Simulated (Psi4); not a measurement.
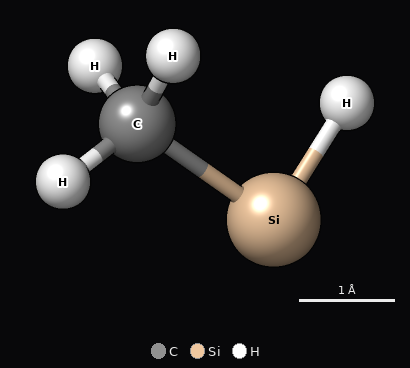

*The structure (ball-and-stick view, seen at a tilt).*

## Run report: CH4Si, excited-state calculation (part 1 of 2)

- system: CH4Si
- method: EOM-CC2/cc-pVDZ-DK, RHF, sfX2C (Psi4 1.11)

The geometry comes from this level: PBE0-D4/def2-TZVP.

### The input (calc.py)
```python
import psi4

psi4.set_memory(1600000000)
psi4.set_num_threads(1)
psi4.set_output_file('run.log', False)

with open('ch4si.xyz') as f:
    atoms = ''.join(f.readlines()[2:])
mol = psi4.geometry('0 1\n' + atoms + 'symmetry c1')

psi4.set_options(dict(reference='rhf', scf_type='df', freeze_core=True, roots_per_irrep=[1], num_frozen_uocc=4, relativistic='x2c'))

e_tot, wfn = psi4.energy('eom-cc2/cc-pVDZ-DK', return_wfn=True)
print('E =', round(e_tot, 9))
for k, v in sorted(psi4.core.scalar_variables().items()):
    print(f'{k:45s} {v:18.10f}')
```

### File ch4si.xyz
```
6
CH4Si
C     -0.093500    -0.366000    -0.370300
Si     0.917300     0.209800     1.122300
H     -1.156900    -0.410100    -0.102200
H      0.215000    -1.335600    -0.763000
H     -0.024000     0.382000    -1.170800
H      0.142200     1.520000     1.284000
```

Run as:
```bash
python calc.py
```

### Log
```
h
    h
    h

    -----------------------------------------------------------------------

    Memory:     1.5 GiB
    Threads:    1
                ecpint, einsums, f̶o̶r̶t̶e̶, gauxc, gcp, g̶d̶m̶a̶, geometric, g̶p̶u̶_̶d̶f̶c̶c̶,
                i̶n̶t̶e̶g̶r̶a̶t̶o̶r̶x̶x̶, i̶p̶i̶, libefp, m̶d̶i̶, m̶p̶2̶d̶, m̶r̶c̶c̶, ooo,
                o̶p̶e̶n̶f̶e̶r̶m̶i̶o̶n̶p̶s̶i̶4̶, pcmsolver, p̶s̶i̶4̶f̶o̶c̶k̶c̶i̶, p̶s̶i̶x̶a̶s̶,
                p̶y̶e̶i̶n̶s̶u̶m̶s̶, r̶e̶s̶p̶, s̶i̶m̶i̶n̶t̶, s̶n̶s̶m̶p̶2̶,
                v̶2̶r̶d̶m̶_̶c̶a̶s̶s̶c̶f̶

Relativistic analytic gradients are not implemented yet, re-routing to finite differences.

   => Loading Basis Set <=

    Name: CC-PVDZ-DK
    Role: ORBITAL
    Keyword: BASIS

         ---------------------------------------------------------
                                   SCF
                              RHF Reference
                        1 Threads,   1525 MiB Core
         ---------------------------------------------------------

  ==> Geometry <==

    Molecular point group: c1
    Full point group: C1

    Geometry (in Angstrom), charge = 0, multiplicity = 1:

       Center              X                  Y                   Z               Mass
    ------------   -----------------  -----------------  -----------------  -----------------
         C           -0.632287654691    -0.403154013317    -0.965575524867    12.000000000000
         SI           0.378512345309     0.172645986683     0.527024475133    27.976926534650
         H           -1.695687654691    -0.447254013317    -0.697475524867     1.007825032230
         H           -0.323787654691    -1.372754013317    -1.358275524867     1.007825032230
         H           -0.562787654691     0.344845986683    -1.766075524867     1.007825032230
         H           -0.396587654691     1.482845986683     0.688724475133     1.007825032230

  Running in c1 symmetry.

  Rotational constants: A =      3.11498  B =      0.41558  C =      0.39296 [cm^-1]
  Rotational constants: A =  93384.65123  B =  12458.69109  C =  11780.53198 [MHz]
  Nuclear repulsion =   48.603693658180966

  Charge       = 0
  Multiplicity = 1
  Electrons    = 24
  Nalpha       = 12
  Nbeta        = 12

  ==> Algorithm <==

  SCF Algorithm Type is DF.
  DIIS enabled.
  MOM disabled.
  Fractional occupation disabled.
  Guess Type is SAD.
  Energy threshold   = 1.00e-08
  Density threshold  = 1.00e-08
  Integral threshold = 1.00e-12

  ==> Primary Basis <==

  Basis Set: CC-PVDZ-DK
    Blend: CC-PVDZ-DK
    Number of shells: 26
    Number of basis functions: 52
    Number of Cartesian functions: 54
    Spherical Harmonics?: true
    Max angular momentum: 2

   => Loading Basis Set <=

    Name: (CC-PVDZ-DK AUX)
    Role: JKFIT
    Keyword: DF_BASIS_SCF

   => Loading Basis Set <=

    Name: (CC-PVDZ-DK AUX)
    Role: DECON
    Keyword: BASIS_RELATIVISTIC

  ==> Integral Setup <==

  DFHelper Memory: AOs need 0.007 GiB; user supplied 1.118 GiB.
  SCF_SUBTYPE=INCORE selected. In-core MEM_DF algorithm will be used.
  Using in-core AOs.

  ==> MemDFJK: Density-Fitted J/K Matrices <==

    J tasked:                   Yes
    K tasked:                   Yes
    wK tasked:                   No
    Memory [MiB]:              1144
    Algorithm:                 Core
    Schwarz Cutoff:           1E-12
    Mask sparsity (%):       0.0000
    Fitting Condition:        1E-10

   => Auxiliary Basis Set <=

  Basis Set: (CC-PVDZ-DK AUX)
    Blend: DEF2-UNIVERSAL-JKFIT
    Number of shells: 87
    Number of basis functions: 275
    Number of Cartesian functions: 324
    Spherical Harmonics?: true
    Max angular momentum: 4

 OEINTS: Using relativistic (X2C) overlap, kinetic, and potential integrals.
         ------------------------------------------------------------
         Spin-Free X2C Integrals at the One-Electron Level (SFX2C-1e)
         ------------------------------------------------------------

  ==> X2C Options <==

    Computational Basis: CC-PVDZ-DK
    X2C Basis: (CC-PVDZ-DK AUX)
    The X2C Hamiltonian will be computed in the X2C Basis

    Comparing only 52 out of 95 elements of H_Dirac

    The 1-norm of |H_X2C - H_Dirac| is: 45.778526847626

    WARNING: The X2C and Dirac Hamiltonians have substatially different eigenvalues!
             This is probably caused by the recontraction of the basis set.

  Minimum eigenvalue in the overlap matrix is 1.3642646658E-02.
  Reciprocal condition number of the overlap matrix is 2.7170868216E-03.
    Using symmetric orthogonalization.

  ==> Pre-Iterations <==

  SCF Guess: Superposition of Atomic Densities via on-the-fly atomic UHF (no occupation information).

   -------------------------
    Irrep   Nso     Nmo
   -------------------------
     A         52      52
   -------------------------
    Total      52      52
   -------------------------

  ==> Iterations <==

                           Total Energy        Delta E     RMS |[F,P]|

   @DF-RHF iter SAD:  -328.97894933101145   -3.28979e+02   0.00000e+00
   @DF-RHF iter   1:  -329.62200648903439   -6.43057e-01   5.82311e-03 DIIS/ADIIS
   @DF-RHF iter   2:  -329.67134513380211   -4.93386e-02   2.55493e-03 DIIS/ADIIS
   @DF-RHF iter   3:  -329.68151148650884   -1.01664e-02   4.84856e-04 DIIS/ADIIS
   @DF-RHF iter   4:  -329.68236584765151   -8.54361e-04   7.88398e-05 DIIS
   @DF-RHF iter   5:  -329.68239012277951   -2.42751e-05   1.69075e-05 DIIS
   @DF-RHF iter   6:  -329.68239133443808   -1.21166e-06   3.26664e-06 DIIS
   @DF-RHF iter   7:  -329.68239138394961   -4.95115e-08   6.63430e-07 DIIS
   @DF-RHF iter   8:  -329.68239138622101   -2.27141e-09   1.50914e-07 DIIS
   @DF-RHF iter   9:  -329.68239138635118   -1.30171e-10   2.67880e-08 DIIS
   @DF-RHF iter  10:  -329.68239138635522   -4.03588e-12   5.46541e-09 DIIS
  Energy and wave function converged.

  ==> Post-Iterations <==

    Orbital Energies [Eh]
    ---------------------

    Doubly Occupied:

       1A    -68.953451     2A    -11.219668     3A     -6.161295
       4A     -4.237493     5A     -4.235490     6A     -4.234258
       7A     -0.947699     8A     -0.637623     9A     -0.560350
      10A     -0.551501    11A     -0.436829    12A     -0.316470

    Virtual:

      13A      0.030637    14A      0.153136    15A      0.213505
      16A      0.248762    17A      0.249760    18A      0.255465
      19A      0.428151    20A      0.465461    21A      0.493977
      22A      0.505961    23A      0.521107    24A      0.526281
      25A      0.552858    26A      0.630405    27A      0.703227
      28A      0.734362    29A      0.756261    30A      0.879972
      31A      0.885629    32A      0.905068    33A      0.953472
      34A      1.098880    35A      1.282005    36A      1.307786
      37A      1.348616    38A      1.679333    39A      1.693668
      40A      1.720815    41A      1.874089    42A      1.902161
      43A      1.904586    44A      1.970751    45A      1.982297
      46A      2.209013    47A      2.238307    48A      2.395782
      49A      2.419772    50A      2.742561    51A      2.780851
      52A      2.811104

    Final Occupation by Irrep:
              A
    DOCC [    12 ]
    NA   [    12 ]
    NB   [    12 ]

  @DF-RHF Final Energy:  -329.68239138635522

   => Energetics <=

    Nuclear Repulsion Energy =             48.6036936581809655
    One-Electron Energy =                -551.5879164769090721
    Two-Electron Energy =                 173.3018314323728646
    Total Energy =                       -329.6823913863552207

Computation Completed

Properties will be evaluated at   0.000000,   0.000000,   0.000000 [a0]

Properties computed using the SCF density matrix

 Multipole Moments:

 ------------------------------------------------------------------------------------
     Multipole            Electronic (a.u.)      Nuclear  (a.u.)        Total (a.u.)
 ------------------------------------------------------------------------------------

 L = 1.  Multiply by 2.5417464519 to convert [e a0] to [Debye]
 Dipole X            :          2.5024618           -2.7843295           -0.2818677
 Dipole Y            :         -0.0587579            0.0109674           -0.0477906
 Dipole Z            :          2.5936905           -2.9256978           -0.3320073
 Magnitude           :                                                    0.4381349

 ------------------------------------------------------------------------------------

	total time  =          1 seconds =       0.02 minutes
   => Loading Basis Set <=

    Name: (CC-PVDZ-DK AUX)
    Role: DECON
    Keyword: BASIS_RELATIVISTIC

 MINTS: Wrapper to libmints.

   Calculation information:
      Number of threads:                 1
      Number of atoms:                   6
      Number of AO shells:              26
      Number of SO shells:              26
      Number of primitives:             92
      Number of atomic orbitals:        54
      Number of basis functions:        52

      Number of irreps:                  1
      Integral cutoff                 1.00e-12
      Number of functions per irrep: [  52 ]

 OEINTS: Overlap, kinetic, potential, dipole, and quadrupole integrals
         stored in file 35.

      Computing two-electron integrals...done
      Computed 932148 non-zero two-electron integrals.
        Stored in file 33.

	Wfn Parameters:
	--------------------
	Wavefunction         = CC2
	Number of irreps     = 1
	Number of MOs        = 52
	Number of active MOs = 42
	AO-Basis             = NONE
	Semicanonical        = false
	Reference            = RHF
	Print Level          = 1

	IRREP	# MOs	# FZDC	# DOCC	# SOCC	# VIRT	# FZVR
	-----	-----	------	------	------	------	------
	 A	   52	    6	    6	    0	    36	    4
	Transforming integrals...
	IWL integrals will be deleted.
	(OO|OO)...
	Presorting SO-basis two-electron integrals.
	Sorting File: SO Ints (nn|nn) nbuckets = 1
	Constructing frozen core operators
	Starting first half-transformation.
	Sorting half-transformed integrals.
	First half integral transformation complete.
	Starting second half-transformation.
	Two-electron integral transformation complete.
	(OO|OV)...
	Starting second half-transformation.
	Two-electron integral transformation complete.
	(OO|VV)...
	Starting second half-transformation.
	Two-electron integral transformation complete.
	(OV|OO)...
	Starting first half-transformation.
	Sorting half-transformed integrals.
	First half integral transformation complete.
	Starting second half-transformation.
	Two-electron integral transformation complete.
	(OV|OV)...
	Starting second half-transformation.
	Two-electron integral transformation complete.
	(OV|VV)...
	Starting second half-transformation.
	Two-electron integral transformation complete.
	(VV|OO)...
	Starting first half-transformation.
	Sorting half-transformed integrals.
	First half integral transformation complete.
	Starting second half-transformation.
	Two-electron integral transformation complete.
	(VV|OV)...
	Starting second half-transformation.
	Two-electron integral transformation complete.
	(VV|VV)...
	Starting second half-transformation.
	Two-electron integral transformation complete.
	Frozen core energy     =   -350.27454087254210

	Size of irrep 0 of <ab|cd> integrals:      1.680 (MW) /     13.437 (MB)
	Total:                                     1.680 (MW) /     13.437 (MB)

	Size of irrep 0 of <ia|bc> integrals:      0.280 (MW) /      2.239 (MB)
	Total:                                     0.280 (MW) /      2.239 (MB)

	Size of irrep 0 of tijab amplitudes:       0.047 (MW) /      0.373 (MB)
	Total:                                     0.047 (MW) /      0.373 (MB)

	Nuclear Rep. energy          =     48.60369365818097
	SCF energy                   =   -329.68239138635522
	One-electron energy          =    -49.12205483992899
	Two-electron energy          =     21.11056567450910
	Reference energy             =   -329.68233637978102

	total time  =          0 seconds =       0.00 minutes
            **************************
            *                        *
            *        CCENERGY        *
            *                        *
            **************************
```

The Psi4 run behind this (6 atoms in its input) needed 3.3 s of wall time on one thread of Intel Xeon 6975P-C (Granite Rapids). The host was shared with other jobs.
